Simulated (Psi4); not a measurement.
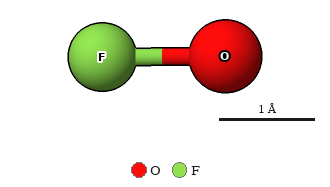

Figure 1. The structure as given in the input (ball-and-stick view, seen on its broad side).

Field calculation of OF

The run: field calculation of OF (Oxygen monofluoride), multiplicity 2. Method and program: CISD/jun-cc-pV(D+d)Z, ROHF, in an applied electric field (Psi4 1.11).

The geometry comes from this level: GFN2-xTB.

Input (input.in)
```
memory 1.6 GB

molecule system {
  0 2
  O      0.00000000     0.00000000     0.00000000
  F      0.00000000     0.00000000     2.45371489
  units bohr
  symmetry c1
  no_reorient
  no_com
}

set {
  basis          jun-cc-pV(D+d)Z
  reference      rohf
  freeze_core    true
  scf_type       pk
  perturb_h      true
  perturb_with   dipole
  perturb_dipole [-0.005, 0.0, 0.0]
  e_convergence  1e-07
}

energy("cisd")
```

Run on 1 thread of Intel Xeon @ 2.50GHz (Skylake/Cascade Lake), 192 GiB of memory available, shared host.

Command:
```bash
psi4 -n 1 input.in input.out
```

The program's output
```
Psi4 1.11 release

   => Loading Basis Set <=

    Name: JUN-CC-PV(D+D)Z
    Role: ORBITAL
    Keyword: BASIS

         ---------------------------------------------------------
                                   SCF
                             ROHF Reference
                        1 Threads,   1525 MiB Core
         ---------------------------------------------------------

  ==> Geometry <==

    Molecular point group: c1
    Full point group: C_inf_v

    Geometry (in Bohr), charge = 0, multiplicity = 2:

       Center              X                  Y                   Z               Mass
    ------------   -----------------  -----------------  -----------------  -----------------
         O            0.000000000000     0.000000000000     0.000000000000    15.994914619570
         F            0.000000000000     0.000000000000     2.453714890000    18.998403162730

  Running in c1 symmetry.

  Rotational constants: A = ************  B =      0.52629  C =      0.52629 [cm^-1]
  Rotational constants: A = ************  B =  15777.91592  C =  15777.91592 [MHz]
  Nuclear repulsion =   29.343262452142515

  Charge       = 0
  Multiplicity = 2
  Electrons    = 17
  Nalpha       = 9
  Nbeta        = 8

  ==> Algorithm <==

  SCF Algorithm Type is PK.
  DIIS enabled.
  MOM disabled.
  Fractional occupation disabled.
  Guess Type is SAD.
  Energy threshold   = 1.00e-07
  Density threshold  = 1.00e-08
  Integral threshold = 1.00e-12

  ==> Primary Basis <==

  Basis Set: JUN-CC-PV(D+D)Z
    Blend: JUN-CC-PV(D+D)Z
    Number of shells: 16
    Number of basis functions: 36
    Number of Cartesian functions: 38
    Spherical Harmonics?: true
    Max angular momentum: 2

  ==> Integral Setup <==

  Using in-core PK algorithm.
   Calculation information:
      Number of atoms:                   2
      Number of AO shells:              16
      Number of primitives:             48
      Number of atomic orbitals:        38
      Number of basis functions:        36

      Integral cutoff                 1.00e-12
      Number of threads:                 1

  Performing in-core PK
  Using 444222 doubles for integral storage.
  We computed 9316 shell quartets total.
  Whereas there are 9316 unique shell quartets.

  ==> DiskJK: Disk-Based J/K Matrices <==

    J tasked:                  Yes
    K tasked:                  Yes
    wK tasked:                  No
    Memory [MiB]:             1144
    Schwarz Cutoff:          1E-12

  Perturbing V by -0.005000 mu(x).
  Minimum eigenvalue in the overlap matrix is 5.7288618569E-03.
  Reciprocal condition number of the overlap matrix is 1.5106679941E-03.
    Using symmetric orthogonalization.

  ==> Pre-Iterations <==

  SCF Guess: Superposition of Atomic Densities via on-the-fly atomic UHF (no occupation information).

   -------------------------
    Irrep   Nso     Nmo
   -------------------------
     A         36      36
   -------------------------
    Total      36      36
   -------------------------

  ==> Iterations <==

                        Total Energy        Delta E     RMS |[F,P]|

   @ROHF iter SAD:  -173.47982802774581   -1.73480e+02   0.00000e+00
   @ROHF iter   1:  -174.08855979328015   -6.08732e-01   5.82156e-03 DIIS
   @ROHF iter   2:  -174.12671177827966   -3.81520e-02   3.12552e-03 DIIS
   @ROHF iter   3:  -174.13480361102717   -8.09183e-03   1.04688e-03 DIIS
   @ROHF iter   4:  -174.13695009102528   -2.14648e-03   6.03320e-04 DIIS
   @ROHF iter   5:  -174.13753664515718   -5.86554e-04   1.67534e-04 DIIS
   @ROHF iter   6:  -174.13757915269125   -4.25075e-05   5.67158e-05 DIIS
   @ROHF iter   7:  -174.13758956398379   -1.04113e-05   1.35518e-05 DIIS
   @ROHF iter   8:  -174.13759024284869   -6.78865e-07   3.78809e-06 DIIS
   @ROHF iter   9:  -174.13759027393525   -3.10866e-08   5.36566e-07 DIIS
   @ROHF iter  10:  -174.13759027464582   -7.10571e-10   1.49748e-07 DIIS
   @ROHF iter  11:  -174.13759027470118   -5.53655e-11   3.37019e-08 DIIS
   @ROHF iter  12:  -174.13759027470371   -2.52953e-12   6.64601e-09 DIIS
  Energy and wave function converged.

  ==> Post-Iterations <==

    Orbital Energies [Eh]
    ---------------------

    Doubly Occupied:

       1A    -26.404483     2A    -20.747108     3A     -1.757478
       4A     -1.259845     5A     -0.797799     6A     -0.758007
       7A     -0.753327     8A     -0.555066

    Singly Occupied:

       9A     -0.282615

    Virtual:

      10A      0.126984    11A      0.166830    12A      0.192411
      13A      0.192851    14A      0.275441    15A      0.288652
      16A      0.290506    17A      0.324621    18A      0.527263
      19A      1.294906    20A      1.298708    21A      1.331138
      22A      1.645455    23A      1.646271    24A      1.739545
      25A      1.856548    26A      2.661308    27A      2.743840
      28A      2.755741    29A      2.828196    30A      2.828313
      31A      3.090179    32A      3.905232    33A      3.905236
      34A      4.156994    35A      4.163528    36A      4.916334

    Final Occupation by Irrep:
              A
    DOCC [     8 ]
    SOCC [     1 ]
    NA   [     9 ]
    NB   [     8 ]

  @ROHF Final Energy:  -174.13759027470371

   => Energetics <=

    Nuclear Repulsion Energy =             29.3432624521425147
    One-Electron Energy =                -300.2146863798912477
    Two-Electron Energy =                  96.7338336530450249
    Total Energy =                       -174.1375902747036832

Computation Completed

Properties will be evaluated at   0.000000,   0.000000,   0.000000 [a0]

Properties computed using the SCF density matrix

 Multipole Moments:

 ------------------------------------------------------------------------------------
     Multipole            Electronic (a.u.)      Nuclear  (a.u.)        Total (a.u.)
 ------------------------------------------------------------------------------------

 L = 1.  Multiply by 2.5417464519 to convert [e a0] to [Debye]
 Dipole X            :          0.0200265            0.0000000            0.0200265
 Dipole Y            :         -0.0000000            0.0000000           -0.0000000
 Dipole Z            :        -22.2301635           22.0834340           -0.1467294
 Magnitude           :                                                    0.1480898

 ------------------------------------------------------------------------------------

	total time  =          1 seconds =       0.02 minutes
 MINTS: Wrapper to libmints.

   Calculation information:
      Number of threads:                 1
      Number of atoms:                   2
      Number of AO shells:              16
      Number of SO shells:              16
      Number of primitives:             48
      Number of atomic orbitals:        38
      Number of basis functions:        36

      Number of irreps:                  1
      Integral cutoff                 1.00e-12
      Number of functions per irrep: [  36 ]

 OEINTS: Overlap, kinetic, potential, dipole, and quadrupole integrals
         stored in file 35.

      Computing two-electron integrals...done
      Computed 52649 non-zero two-electron integrals.
        Stored in file 33.

         ---------------------------------------------------------
                          Configuration Interaction
                            (a 'D E T C I' module)

         ---------------------------------------------------------

Warning: iopen=0,opentype!=closed. Making iopen=1

   ==> Parameters <==

    EX LEVEL       =        2      H0 BLOCKSIZE  =     1000
    VAL EX LEVEL   =        0      H0 GUESS SIZE =     1000
    H0COUPLINGSIZE =        0      H0 COUPLING   =       NO
    MAXITER        =       24      NUM PRINT     =       20
    NUM ROOTS      =        1      ICORE         =        1
    PRINT LVL      =        1      FCI           =       NO
    R CONV         = 1.00e-04      MIXED         =      YES
    E CONV         = 1.00e-07      MIXED4        =      YES
    R4S            =       NO      REPL OTF      =       NO
    DIAG METHOD    =      SEM      FOLLOW ROOT   =        0
    PRECONDITIONER = DAVIDSON      UPDATE        = DAVIDSON
    S              =   0.5000      Ms0           =       NO
    GUESS VECTOR   =  H0BLOCK      OPENTYPE      = HIGHSPIN
    COLLAPSE SIZE  =        1      HD AVG        = EVANGELISTI
    MAX NUM VECS   =       25      REF SYM       =     AUTO
    IOPEN        =      YES

    EX ALLOW       =  1  1
    STATE AVERAGE  =  0(1.00)

   ==> CI Orbital and Space information <==

    RAS1 LVL      =        6      A RAS3 MAX    =        2
    RAS1 MIN      =       11      B RAS3 MAX    =        2
    A RAS1 LVL    =        6      RAS4 LVL      =       34
    A RAS1 MIN    =        5      A RAS4 MAX    =        0
    A RAS1 MAX    =        7      B RAS4 MAX    =        0
    B RAS1 LVL    =        6      RAS4 MAX      =        0
    B RAS1 MIN    =        4      A RAS34 MAX   =        2
    B RAS1 MAX    =        6      B RAS34 MAX   =        2
    RAS3 LVL      =        7      RAS34 MAX     =        2
    RAS3 MAX      =        2
   ------------------------------------
               Space    Total     A
   ------------------------------------
                 Nso       36    36
                 Nmo       36    36
               Ndocc        8     8
               Nsocc        1     1
   ------------------------------------
              CI Spaces
   ------------------------------------
        Dropped DOCC        2     2
                RAS1        7     7
                RAS2        0     0
                RAS3       27    27
                RAS4        0     0
      Active (total)       34    34
        Dropped UOCC        0     0
   ------------------------------------

   ==> Setting up CI strings <==

    There are 7561 alpha and 12859 beta strings
    The CI space requires 172942 (1.73E+05) determinants and 6 blocks

   ==> Transforming CI integrals <==

	Presorting SO-basis two-electron integrals.
	Sorting File: SO Ints (nn|nn) nbuckets = 1
	Constructing frozen core operators
	Starting first half-transformation.
	Sorting half-transformed integrals.
	First half integral transformation complete.
	Starting second half-transformation.
	Two-electron integral transformation complete.

   ==> Starting CI iterations <==

    H0 Block Eigenvalue = -174.15607344

    Simultaneous Expansion Method (Block Davidson Method)
    Using 1 initial trial vectors

     Iter   Root       Total Energy       Delta E      C RMS

   @CI  0:     0   -174.156073435704   -5.6690E+01   1.3239E+00
   @CI  1:     0   -174.468507961898   -3.1243E-01   2.0661E-01
   @CI  2:     0   -174.477825700842   -9.3177E-03   8.0038E-02
   @CI  3:     0   -174.479376471515   -1.5508E-03   3.2494E-02
   @CI  4:     0   -174.479661260922   -2.8479E-04   1.0269E-02
   @CI  5:     0   -174.479699185019   -3.7924E-05   5.1866E-03
   @CI  6:     0   -174.479709266786   -1.0082E-05   3.2024E-03
   @CI  7:     0   -174.479712830732   -3.5639E-06   1.5185E-03
   @CI  8:     0   -174.479713523274   -6.9254E-07   6.1111E-04
   @CI  9:     0   -174.479713620519   -9.7246E-08   2.2952E-04
   @CI 10:     0   -174.479713634665   -1.4146E-08   8.4439E-05 c

   ==> Energetics <==

    SCF energy =         -174.137590274703683
    Total CI energy =    -174.479713634664961

   ==> CISD root 0 information <==

    CISD Root 0 energy =  -174.479713634664961

   The 20 most important determinants:

    *   1   -0.954674  (    0,    0)  3AX 4AX 5AX 6AX 7AX 8AX 9AA
    *   2    0.099078  (    0,    3)  3AX 4AX 5AX 6AA 7AX 8AX 9AX
    *   3   -0.063895  (   52,  155)  3AX 4AX 5AX 6AX 8AX 9AA 17AX
    *   4    0.048513  (   52,    3)  3AX 4AX 5AX 6AA 7AB 8AX 9AX 17AA
    *   5    0.043223  (    0,  165)  3AX 4AX 5AX 6AA 7AA 8AX 9AX 17AB
    *   6   -0.028294  (   65,  196)  3AX 4AX 5AX 6AX 7AX 9AA 19AX
    *   7   -0.027278  (   95,  282)  3AX 4AX 5AX 7AX 8AX 9AA 23AX
    *   8    0.024634  (   31,  155)  3AX 4AX 5AX 6AX 8AX 9AA 14AA 17AB
    *   9    0.024320  (   52,   92)  3AX 4AX 5AX 6AX 8AX 9AA 14AB 17AA
    *  10   -0.023421  (    3,  155)  3AX 4AX 5AX 6AX 8AX 9AA 10AA 17AB
    *  11   -0.023190  (   52,    8)  3AX 4AX 5AX 6AX 8AX 9AA 10AB 17AA
    *  12   -0.022782  (   71,  196)  3AX 4AX 5AX 6AX 7AX 8AA 19AB 20AA
    *  13    0.021143  (  134,    5)  3AX 4AA 5AX 6AX 7AX 8AX 9AB 29AA
    *  14   -0.020736  (   89,  262)  3AX 4AX 6AX 7AX 8AX 9AA 22AX
    *  15   -0.020298  (   31,    3)  3AX 4AX 5AX 6AA 7AB 8AX 9AX 14AA
    *  16    0.018510  (   71,    3)  3AX 4AX 5AX 6AA 7AX 8AX 9AB 20AA
    *  17   -0.018355  (    0,  102)  3AX 4AX 5AX 6AA 7AA 8AX 9AX 14AB
    *  18   -0.018319  (  142,    5)  3AX 4AA 5AX 6AX 7AX 8AB 9AX 30AA
    *  19    0.018164  (    3,    3)  3AX 4AX 5AX 6AA 7AB 8AX 9AX 10AA
    *  20    0.018156  (   95,    3)  3AX 4AX 5AX 7AX 8AX 9AX 23AA

		 "A good bug is a dead bug"

			 - Starship Troopers

		 "I didn't write FORTRAN.  That's the problem."

    Psi4 run time: 0:01:06.29
```

Summary

- outcome: converged
- total energy: −174.479714 hartree
- SCF energy: −174.137590 hartree
- correlation energy: −0.342123 hartree
- basis functions: 36
- wall time: 69 s
- peak memory: 0.23 GiB

Notes

Settings chosen away from the usual ones: e_convergence set to 1e-07.
